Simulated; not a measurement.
C2H5FOSi: molecular dynamics (part 1 of 3)

System: C2H5FOSi.
Method: RKS PBE-D4/def2-SVP.

It belongs to a series of runs on one base structure; here: dynamics from the highest image of the converged band. Figures and captions count atoms from 1; the log counts them from 0 in places.

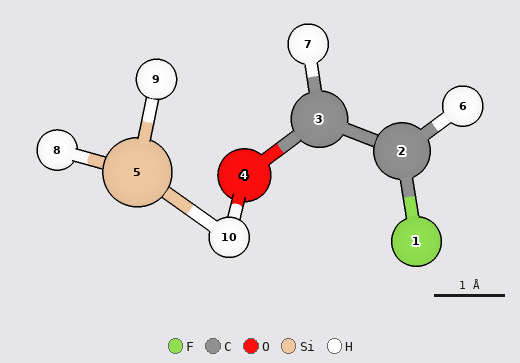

Figure 1. The structure as given in the input (ball-and-stick view, seen on its broad side; atoms are numbered from 1 in the order of the input). Bond lengths as drawn: C–C 1.35 Å, C–F 1.34 Å, C–H 1.10 Å, C–O 1.37 Å, H–O 1.26 Å and H–Si 1.52 to 1.67 Å.

The input
```yaml
crystal:
  periodic: [false, false, false]
  atoms:
    - { symbol: F, position_ang: [-1.49619, 1.939096, -0.271362] }
    - { symbol: C, position_ang: [-1.06868, 1.267427, 0.810359] }
    - { symbol: C, position_ang: [-0.555036, 0.026075, 0.721067] }
    - { symbol: O, position_ang: [-0.45052, -0.667204, -0.458804] }
    - { symbol: Si, position_ang: [1.369272, -0.897594, -1.272858] }
    - { symbol: H, position_ang: [-1.17894, 1.81018, 1.761574] }
    - { symbol: H, position_ang: [-0.171207, -0.491519, 1.616837] }
    - { symbol: H, position_ang: [1.438939, -2.409054, -1.413394] }
    - { symbol: H, position_ang: [2.225908, -0.630325, -0.044599] }
    - { symbol: H, position_ang: [-0.030347, 0.001718, -1.445917] }
basis:
  gaussian: { orbitals: def2-SVP }
hamiltonian:
  xc: pbe
  dispersion: d4
md:
  timestep: 0.5
  n_steps: 200
  ensemble: nve
  temperature: 300.0
  initial_velocities: maxwell_boltzmann
  seed: 5952
```

Run on 2 threads of Arm Neoverse V2, 24 GiB of memory available, shared host.

Command:
```bash
dft run input.yaml --threads 2 --pin off --max-ram 3072MiB --backend cpu --events-out ev --progress --plain --runs-dir out
```

What the program printed
```
Engine: dft, aarch64-unknown-linux-gnu
Functional definition: PBE
  parameter kappa = 0.804
  parameter beta = 0.06672455060314922
  exchange = pbe_x(kappa = kappa, mu = beta*pi^2/3)
  correlation = pbe_c(beta = beta)
1093 factors; their error is unknown
mean field evaluation 1: about -14768.9100 eV, gradient 4.7e1 eV
mean field evaluation 2: about -14739.9952 eV, gradient 1.2e2 eV
mean field evaluation 4: about -14773.9502 eV, gradient 1.2e1 eV
mean field evaluation 8: about -14774.2572 eV, gradient 2.4e-1 eV
mean field evaluation 16: about -14774.1813 eV, gradient 1.5e-3 eV
mean field -14774.18127054 eV, -542.9411473925 hartree, gradient 5.7e-5 eV, S^2 0.000000; 0 other end points of the search recorded, 0 dependent functions left out
the calculation of the forces begins
reference -14774.18130339 eV, -542.9411485997 hartree; 24, 24 occupied and 75, 75 virtual orbitals, 1093 factors
md step     0: t =     0.00 fs  T =   300.0 K  F+E_penalty+E_count = -14774.36920455 eV  E_kin = 0.310224 eV  conserved = -14774.05898056 eV  (29 SCF iters)
these checks for a lower state are left out or cut short: starts, cluster_reference, orbital_swaps, neighbouring_geometries, increment
1093 factors; their error is unknown
mean field -14774.17760798 eV, -542.9410127960 hartree, gradient 7.5e-6 eV, S^2 0.000000; 0 other end points of the search recorded, 0 dependent functions left out
the calculation of the forces begins
reference -14774.17764082 eV, -542.9410140029 hartree; 24, 24 occupied and 75, 75 virtual orbitals, 1093 factors
md step     1: t =     0.50 fs  T =   296.4 K  F+E_penalty+E_count = -14774.36542849 eV  E_kin = 0.306464 eV  conserved = -14774.05896420 eV  (34 SCF iters)
[... from here on the SCF iterations and repeated set-up lines of each step are left out, up to the last step ...]
md step     2: t =     1.00 fs  T =   286.4 K  F+E_penalty+E_count = -14774.35503152 eV  E_kin = 0.296151 eV  conserved = -14774.05888076 eV  (35 SCF iters)
md step     3: t =     1.50 fs  T =   271.4 K  F+E_penalty+E_count = -14774.33939728 eV  E_kin = 0.280645 eV  conserved = -14774.05875211 eV  (35 SCF iters)
md step     4: t =     2.00 fs  T =   253.4 K  F+E_penalty+E_count = -14774.32060148 eV  E_kin = 0.261987 eV  conserved = -14774.05861494 eV  (34 SCF iters)
md step     5: t =     2.50 fs  T =   234.3 K  F+E_penalty+E_count = -14774.30084119 eV  E_kin = 0.242335 eV  conserved = -14774.05850582 eV  (34 SCF iters)
md step     6: t =     3.00 fs  T =   216.0 K  F+E_penalty+E_count = -14774.28185680 eV  E_kin = 0.223408 eV  conserved = -14774.05844893 eV  (34 SCF iters)
md step     7: t =     3.50 fs  T =   199.3 K  F+E_penalty+E_count = -14774.26455996 eV  E_kin = 0.206114 eV  conserved = -14774.05844624 eV  (34 SCF iters)
md step     8: t =     4.00 fs  T =   184.2 K  F+E_penalty+E_count = -14774.24899840 eV  E_kin = 0.190518 eV  conserved = -14774.05848007 eV  (34 SCF iters)
md step     9: t =     4.50 fs  T =   170.3 K  F+E_penalty+E_count = -14774.23462630 eV  E_kin = 0.176103 eV  conserved = -14774.05852296 eV  (34 SCF iters)
md step    10: t =     5.00 fs  T =   156.8 K  F+E_penalty+E_count = -14774.22073326 eV  E_kin = 0.162184 eV  conserved = -14774.05854897 eV  (34 SCF iters)
md step    11: t =     5.50 fs  T =   143.4 K  F+E_penalty+E_count = -14774.20685954 eV  E_kin = 0.148318 eV  conserved = -14774.05854107 eV  (36 SCF iters)
md step    12: t =     6.00 fs  T =   130.2 K  F+E_penalty+E_count = -14774.19307975 eV  E_kin = 0.134587 eV  conserved = -14774.05849285 eV  (36 SCF iters)
md step    13: t =     6.50 fs  T =   117.7 K  F+E_penalty+E_count = -14774.18011399 eV  E_kin = 0.121706 eV  conserved = -14774.05840837 eV  (36 SCF iters)
md step    14: t =     7.00 fs  T =   107.3 K  F+E_penalty+E_count = -14774.16926731 eV  E_kin = 0.110966 eV  conserved = -14774.05830107 eV  (36 SCF iters)
md step    15: t =     7.50 fs  T =   100.6 K  F+E_penalty+E_count = -14774.16221545 eV  E_kin = 0.104024 eV  conserved = -14774.05819178 eV  (35 SCF iters)
md step    16: t =     8.00 fs  T =    99.2 K  F+E_penalty+E_count = -14774.16066994 eV  E_kin = 0.102565 eV  conserved = -14774.05810522 eV  (31 SCF iters)
md step    17: t =     8.50 fs  T =   104.4 K  F+E_penalty+E_count = -14774.16599086 eV  E_kin = 0.107929 eV  conserved = -14774.05806189 eV  (34 SCF iters)
md step    18: t =     9.00 fs  T =   116.8 K  F+E_penalty+E_count = -14774.17886815 eV  E_kin = 0.120798 eV  conserved = -14774.05806987 eV  (35 SCF iters)
md step    19: t =     9.50 fs  T =   136.4 K  F+E_penalty+E_count = -14774.19920384 eV  E_kin = 0.141086 eV  conserved = -14774.05811815 eV  (34 SCF iters)
md step    20: t =    10.00 fs  T =   162.6 K  F+E_penalty+E_count = -14774.22628169 eV  E_kin = 0.168102 eV  conserved = -14774.05817986 eV  (35 SCF iters)
md step    21: t =    10.50 fs  T =   194.3 K  F+E_penalty+E_count = -14774.25918966 eV  E_kin = 0.200969 eV  conserved = -14774.05822036 eV  (35 SCF iters)
md step    22: t =    11.00 fs  T =   231.3 K  F+E_penalty+E_count = -14774.29735707 eV  E_kin = 0.239145 eV  conserved = -14774.05821190 eV  (35 SCF iters)
md step    23: t =    11.50 fs  T =   273.5 K  F+E_penalty+E_count = -14774.34099786 eV  E_kin = 0.282856 eV  conserved = -14774.05814212 eV  (33 SCF iters)
md step    24: t =    12.00 fs  T =   322.3 K  F+E_penalty+E_count = -14774.39129544 eV  E_kin = 0.333272 eV  conserved = -14774.05802296 eV  (33 SCF iters)
md step    25: t =    12.50 fs  T =   379.4 K  F+E_penalty+E_count = -14774.45023167 eV  E_kin = 0.392347 eV  conserved = -14774.05788505 eV  (34 SCF iters)
md step    26: t =    13.00 fs  T =   447.1 K  F+E_penalty+E_count = -14774.52011111 eV  E_kin = 0.462342 eV  conserved = -14774.05776932 eV  (34 SCF iters)
md step    27: t =    13.50 fs  T =   527.3 K  F+E_penalty+E_count = -14774.60293241 eV  E_kin = 0.545220 eV  conserved = -14774.05771197 eV  (34 SCF iters, 3 dispersion substeps)
md step    28: t =    14.00 fs  T =   620.9 K  F+E_penalty+E_count = -14774.69982893 eV  E_kin = 0.642098 eV  conserved = -14774.05773142 eV  (35 SCF iters, 3 dispersion substeps)
md step    29: t =    14.50 fs  T =   728.1 K  F+E_penalty+E_count = -14774.81077777 eV  E_kin = 0.752953 eV  conserved = -14774.05782453 eV  (32 SCF iters, 3 dispersion substeps)
md step    30: t =    15.00 fs  T =   847.8 K  F+E_penalty+E_count = -14774.93464158 eV  E_kin = 0.876669 eV  conserved = -14774.05797247 eV  (32 SCF iters, 3 dispersion substeps)
md step    31: t =    15.50 fs  T =   978.0 K  F+E_penalty+E_count = -14775.06946830 eV  E_kin = 1.011318 eV  conserved = -14774.05814995 eV  (33 SCF iters, 3 dispersion substeps)
md step    32: t =    16.00 fs  T =  1116.5 K  F+E_penalty+E_count = -14775.21288390 eV  E_kin = 1.154544 eV  conserved = -14774.05833956 eV  (33 SCF iters, 3 dispersion substeps)
md step    33: t =    16.50 fs  T =  1260.9 K  F+E_penalty+E_count = -14775.36239096 eV  E_kin = 1.303853 eV  conserved = -14774.05853840 eV  (33 SCF iters, 3 dispersion substeps)
md step    34: t =    17.00 fs  T =  1408.7 K  F+E_penalty+E_count = -14775.51547019 eV  E_kin = 1.456718 eV  conserved = -14774.05875207 eV  (32 SCF iters, 3 dispersion substeps)
md step    35: t =    17.50 fs  T =  1557.4 K  F+E_penalty+E_count = -14775.66950357 eV  E_kin = 1.610506 eV  conserved = -14774.05899806 eV  (30 SCF iters, 3 dispersion substeps)
md step    36: t =    18.00 fs  T =  1704.2 K  F+E_penalty+E_count = -14775.82155272 eV  E_kin = 1.762263 eV  conserved = -14774.05928999 eV  (30 SCF iters, 3 dispersion substeps)
md step    37: t =    18.50 fs  T =  1845.6 K  F+E_penalty+E_count = -14775.96815190 eV  E_kin = 1.908521 eV  conserved = -14774.05963045 eV  (30 SCF iters, 3 dispersion substeps)
md step    38: t =    19.00 fs  T =  1977.8 K  F+E_penalty+E_count = -14776.10522672 eV  E_kin = 2.045216 eV  conserved = -14774.06001069 eV  (31 SCF iters, 3 dispersion substeps)
md step    39: t =    19.50 fs  T =  2096.4 K  F+E_penalty+E_count = -14776.22819465 eV  E_kin = 2.167794 eV  conserved = -14774.06040047 eV  (32 SCF iters, 3 dispersion substeps)
md step    40: t =    20.00 fs  T =  2196.7 K  F+E_penalty+E_count = -14776.33233135 eV  E_kin = 2.271571 eV  conserved = -14774.06076068 eV  (32 SCF iters, 3 dispersion substeps)
md step    41: t =    20.50 fs  T =  2274.7 K  F+E_penalty+E_count = -14776.41331593 eV  E_kin = 2.352271 eV  conserved = -14774.06104451 eV  (31 SCF iters, 3 dispersion substeps)
md step    42: t =    21.00 fs  T =  2327.3 K  F+E_penalty+E_count = -14776.46786782 eV  E_kin = 2.406654 eV  conserved = -14774.06121397 eV  (31 SCF iters, 3 dispersion substeps)
md step    43: t =    21.50 fs  T =  2352.9 K  F+E_penalty+E_count = -14776.49429319 eV  E_kin = 2.433047 eV  conserved = -14774.06124661 eV  (31 SCF iters, 3 dispersion substeps)
md step    44: t =    22.00 fs  T =  2351.5 K  F+E_penalty+E_count = -14776.49281026 eV  E_kin = 2.431672 eV  conserved = -14774.06113852 eV  (31 SCF iters, 3 dispersion substeps)
md step    45: t =    22.50 fs  T =  2325.4 K  F+E_penalty+E_count = -14776.46558666 eV  E_kin = 2.404680 eV  conserved = -14774.06090655 eV  (30 SCF iters, 3 dispersion substeps)
md step    46: t =    23.00 fs  T =  2278.2 K  F+E_penalty+E_count = -14776.41645732 eV  E_kin = 2.355872 eV  conserved = -14774.06058562 eV  (31 SCF iters, 3 dispersion substeps)
md step    47: t =    23.50 fs  T =  2214.7 K  F+E_penalty+E_count = -14776.35038253 eV  E_kin = 2.290159 eV  conserved = -14774.06022308 eV  (31 SCF iters, 3 dispersion substeps)
md step    48: t =    24.00 fs  T =  2139.9 K  F+E_penalty+E_count = -14776.27275520 eV  E_kin = 2.212879 eV  conserved = -14774.05987663 eV  (31 SCF iters, 3 dispersion substeps)
md step    49: t =    24.50 fs  T =  2058.8 K  F+E_penalty+E_count = -14776.18859649 eV  E_kin = 2.128999 eV  conserved = -14774.05959770 eV  (32 SCF iters, 3 dispersion substeps)
md step    50: t =    25.00 fs  T =  1975.1 K  F+E_penalty+E_count = -14776.10179446 eV  E_kin = 2.042380 eV  conserved = -14774.05941489 eV  (31 SCF iters, 3 dispersion substeps)
md step    51: t =    25.50 fs  T =  1891.0 K  F+E_penalty+E_count = -14776.01472351 eV  E_kin = 1.955399 eV  conserved = -14774.05932430 eV  (31 SCF iters, 3 dispersion substeps)
md step    52: t =    26.00 fs  T =  1807.5 K  F+E_penalty+E_count = -14775.92838902 eV  E_kin = 1.869091 eV  conserved = -14774.05929825 eV  (31 SCF iters, 3 dispersion substeps)
md step    53: t =    26.50 fs  T =  1724.8 K  F+E_penalty+E_count = -14775.84288330 eV  E_kin = 1.783587 eV  conserved = -14774.05929608 eV  (32 SCF iters, 3 dispersion substeps)
md step    54: t =    27.00 fs  T =  1642.7 K  F+E_penalty+E_count = -14775.75797876 eV  E_kin = 1.698701 eV  conserved = -14774.05927733 eV  (32 SCF iters, 3 dispersion substeps)
md step    55: t =    27.50 fs  T =  1561.3 K  F+E_penalty+E_count = -14775.67373026 eV  E_kin = 1.614517 eV  conserved = -14774.05921294 eV  (30 SCF iters, 3 dispersion substeps)
md step    56: t =    28.00 fs  T =  1481.3 K  F+E_penalty+E_count = -14775.59091980 eV  E_kin = 1.531824 eV  conserved = -14774.05909541 eV  (33 SCF iters, 3 dispersion substeps)
md step    57: t =    28.50 fs  T =  1404.4 K  F+E_penalty+E_count = -14775.51120266 eV  E_kin = 1.452269 eV  conserved = -14774.05893356 eV  (33 SCF iters, 3 dispersion substeps)
md step    58: t =    29.00 fs  T =  1332.8 K  F+E_penalty+E_count = -14775.43695281 eV  E_kin = 1.378198 eV  conserved = -14774.05875499 eV  (32 SCF iters, 3 dispersion substeps)
md step    59: t =    29.50 fs  T =  1269.0 K  F+E_penalty+E_count = -14775.37083703 eV  E_kin = 1.312244 eV  conserved = -14774.05859350 eV  (33 SCF iters, 3 dispersion substeps)
md step    60: t =    30.00 fs  T =  1215.4 K  F+E_penalty+E_count = -14775.31525295 eV  E_kin = 1.256769 eV  conserved = -14774.05848379 eV  (33 SCF iters, 3 dispersion substeps)
md step    61: t =    30.50 fs  T =  1173.3 K  F+E_penalty+E_count = -14775.27177698 eV  E_kin = 1.213330 eV  conserved = -14774.05844738 eV  (33 SCF iters, 3 dispersion substeps)
md step    62: t =    31.00 fs  T =  1143.4 K  F+E_penalty+E_count = -14775.24082257 eV  E_kin = 1.182338 eV  conserved = -14774.05848432 eV  (33 SCF iters, 3 dispersion substeps)
md step    63: t =    31.50 fs  T =  1124.8 K  F+E_penalty+E_count = -14775.22168078 eV  E_kin = 1.163108 eV  conserved = -14774.05857278 eV  (33 SCF iters, 3 dispersion substeps)
md step    64: t =    32.00 fs  T =  1116.3 K  F+E_penalty+E_count = -14775.21300769 eV  E_kin = 1.154330 eV  conserved = -14774.05867767 eV  (33 SCF iters, 3 dispersion substeps)
md step    65: t =    32.50 fs  T =  1116.7 K  F+E_penalty+E_count = -14775.21352795 eV  E_kin = 1.154749 eV  conserved = -14774.05877875 eV  (33 SCF iters, 3 dispersion substeps)
md step    66: t =    33.00 fs  T =  1125.2 K  F+E_penalty+E_count = -14775.22237640 eV  E_kin = 1.163510 eV  conserved = -14774.05886673 eV  (33 SCF iters, 3 dispersion substeps)
md step    67: t =    33.50 fs  T =  1141.0 K  F+E_penalty+E_count = -14775.23882165 eV  E_kin = 1.179861 eV  conserved = -14774.05896053 eV  (33 SCF iters, 3 dispersion substeps)
md step    68: t =    34.00 fs  T =  1163.0 K  F+E_penalty+E_count = -14775.26175757 eV  E_kin = 1.202662 eV  conserved = -14774.05909598 eV  (33 SCF iters, 3 dispersion substeps)
md step    69: t =    34.50 fs  T =  1189.5 K  F+E_penalty+E_count = -14775.28934600 eV  E_kin = 1.230027 eV  conserved = -14774.05931939 eV  (31 SCF iters, 3 dispersion substeps)
md step    70: t =    35.00 fs  T =  1217.4 K  F+E_penalty+E_count = -14775.31860785 eV  E_kin = 1.258936 eV  conserved = -14774.05967159 eV  (31 SCF iters, 3 dispersion substeps)
md step    71: t =    35.50 fs  T =  1242.5 K  F+E_penalty+E_count = -14775.34497332 eV  E_kin = 1.284825 eV  conserved = -14774.06014874 eV  (31 SCF iters, 3 dispersion substeps)
md step    72: t =    36.00 fs  T =  1258.8 K  F+E_penalty+E_count = -14775.36239676 eV  E_kin = 1.301730 eV  conserved = -14774.06066713 eV  (31 SCF iters, 3 dispersion substeps)
md step    73: t =    36.50 fs  T =  1260.6 K  F+E_penalty+E_count = -14775.36464512 eV  E_kin = 1.303596 eV  conserved = -14774.06104916 eV  (30 SCF iters, 3 dispersion substeps)
md step    74: t =    37.00 fs  T =  1244.4 K  F+E_penalty+E_count = -14775.34788237 eV  E_kin = 1.286805 eV  conserved = -14774.06107705 eV  (31 SCF iters, 3 dispersion substeps)
md step    75: t =    37.50 fs  T =  1211.9 K  F+E_penalty+E_count = -14775.31377878 eV  E_kin = 1.253185 eV  conserved = -14774.06059392 eV  (30 SCF iters, 3 dispersion substeps)
md step    76: t =    38.00 fs  T =  1171.9 K  F+E_penalty+E_count = -14775.27151837 eV  E_kin = 1.211866 eV  conserved = -14774.05965282 eV  (30 SCF iters, 3 dispersion substeps)
md step    77: t =    38.50 fs  T =  1139.2 K  F+E_penalty+E_count = -14775.23664517 eV  E_kin = 1.178053 eV  conserved = -14774.05859177 eV  (30 SCF iters, 3 dispersion substeps)
md step    78: t =    39.00 fs  T =  1129.4 K  F+E_penalty+E_count = -14775.22582191 eV  E_kin = 1.167899 eV  conserved = -14774.05792250 eV  (30 SCF iters, 3 dispersion substeps)
md step    79: t =    39.50 fs  T =  1152.0 K  F+E_penalty+E_count = -14775.24928933 eV  E_kin = 1.191256 eV  conserved = -14774.05803362 eV  (30 SCF iters, 3 dispersion substeps)
md step    80: t =    40.00 fs  T =  1205.3 K  F+E_penalty+E_count = -14775.30531872 eV  E_kin = 1.246402 eV  conserved = -14774.05891703 eV  (30 SCF iters, 3 dispersion substeps)
md step    81: t =    40.50 fs  T =  1276.7 K  F+E_penalty+E_count = -14775.38042794 eV  E_kin = 1.320254 eV  conserved = -14774.06017423 eV  (31 SCF iters, 3 dispersion substeps)
md step    82: t =    41.00 fs  T =  1348.0 K  F+E_penalty+E_count = -14775.45521367 eV  E_kin = 1.393919 eV  conserved = -14774.06129456 eV  (32 SCF iters, 3 dispersion substeps)
md step    83: t =    41.50 fs  T =  1402.2 K  F+E_penalty+E_count = -14775.51188892 eV  E_kin = 1.449945 eV  conserved = -14774.06194377 eV  (32 SCF iters, 3 dispersion substeps)
md step    84: t =    42.00 fs  T =  1428.6 K  F+E_penalty+E_count = -14775.53939271 eV  E_kin = 1.477333 eV  conserved = -14774.06205995 eV  (32 SCF iters, 3 dispersion substeps)
md step    85: t =    42.50 fs  T =  1424.3 K  F+E_penalty+E_count = -14775.53460436 eV  E_kin = 1.472840 eV  conserved = -14774.06176392 eV  (32 SCF iters, 3 dispersion substeps)
md step    86: t =    43.00 fs  T =  1392.1 K  F+E_penalty+E_count = -14775.50079249 eV  E_kin = 1.439561 eV  conserved = -14774.06123186 eV  (31 SCF iters, 3 dispersion substeps)
md step    87: t =    43.50 fs  T =  1338.9 K  F+E_penalty+E_count = -14775.44512905 eV  E_kin = 1.384517 eV  conserved = -14774.06061249 eV  (31 SCF iters, 3 dispersion substeps)
md step    88: t =    44.00 fs  T =  1273.1 K  F+E_penalty+E_count = -14775.37651712 eV  E_kin = 1.316517 eV  conserved = -14774.05999979 eV  (31 SCF iters, 3 dispersion substeps)
md step    89: t =    44.50 fs  T =  1203.7 K  F+E_penalty+E_count = -14775.30413525 eV  E_kin = 1.244687 eV  conserved = -14774.05944843 eV  (31 SCF iters, 3 dispersion substeps)
md step    90: t =    45.00 fs  T =  1138.7 K  F+E_penalty+E_count = -14775.23647018 eV  E_kin = 1.177476 eV  conserved = -14774.05899428 eV  (31 SCF iters, 3 dispersion substeps)
md step    91: t =    45.50 fs  T =  1084.9 K  F+E_penalty+E_count = -14775.18050796 eV  E_kin = 1.121844 eV  conserved = -14774.05866401 eV  (32 SCF iters, 3 dispersion substeps)
md step    92: t =    46.00 fs  T =  1046.9 K  F+E_penalty+E_count = -14775.14107833 eV  E_kin = 1.082611 eV  conserved = -14774.05846703 eV  (32 SCF iters, 3 dispersion substeps)
md step    93: t =    46.50 fs  T =  1027.3 K  F+E_penalty+E_count = -14775.12075473 eV  E_kin = 1.062360 eV  conserved = -14774.05839427 eV  (32 SCF iters, 3 dispersion substeps)
md step    94: t =    47.00 fs  T =  1027.0 K  F+E_penalty+E_count = -14775.12038064 eV  E_kin = 1.061963 eV  conserved = -14774.05841806 eV  (30 SCF iters, 3 dispersion substeps)
md step    95: t =    47.50 fs  T =  1045.5 K  F+E_penalty+E_count = -14775.13966092 eV  E_kin = 1.081171 eV  conserved = -14774.05848945 eV  (32 SCF iters, 3 dispersion substeps)
md step    96: t =    48.00 fs  T =  1082.3 K  F+E_penalty+E_count = -14775.17771387 eV  E_kin = 1.119164 eV  conserved = -14774.05854989 eV  (32 SCF iters, 3 dispersion substeps)
md step    97: t =    48.50 fs  T =  1136.5 K  F+E_penalty+E_count = -14775.23377158 eV  E_kin = 1.175215 eV  conserved = -14774.05855678 eV  (32 SCF iters, 3 dispersion substeps)
md step    98: t =    49.00 fs  T =  1208.1 K  F+E_penalty+E_count = -14775.30774973 eV  E_kin = 1.249243 eV  conserved = -14774.05850713 eV  (33 SCF iters, 3 dispersion substeps)
md step    99: t =    49.50 fs  T =  1297.6 K  F+E_penalty+E_count = -14775.40028523 eV  E_kin = 1.341844 eV  conserved = -14774.05844089 eV  (31 SCF iters, 3 dispersion substeps)
md step   100: t =    50.00 fs  T =  1405.8 K  F+E_penalty+E_count = -14775.51213658 eV  E_kin = 1.453709 eV  conserved = -14774.05842745 eV  (31 SCF iters, 3 dispersion substeps)
md step   101: t =    50.50 fs  T =  1532.4 K  F+E_penalty+E_count = -14775.64317539 eV  E_kin = 1.584636 eV  conserved = -14774.05853964 eV  (32 SCF iters, 3 dispersion substeps)
md step   102: t =    51.00 fs  T =  1675.5 K  F+E_penalty+E_count = -14775.79145057 eV  E_kin = 1.732625 eV  conserved = -14774.05882556 eV  (32 SCF iters, 3 dispersion substeps)
md step   103: t =    51.50 fs  T =  1831.0 K  F+E_penalty+E_count = -14775.95272138 eV  E_kin = 1.893423 eV  conserved = -14774.05929839 eV  (32 SCF iters, 3 dispersion substeps)
```

The PBE-D4/def2-SVP dynamics run behind this (10 atoms in its input) took 4.5 min on 2 threads of Arm Neoverse V2. The machine was shared with other jobs. The program was a development build.
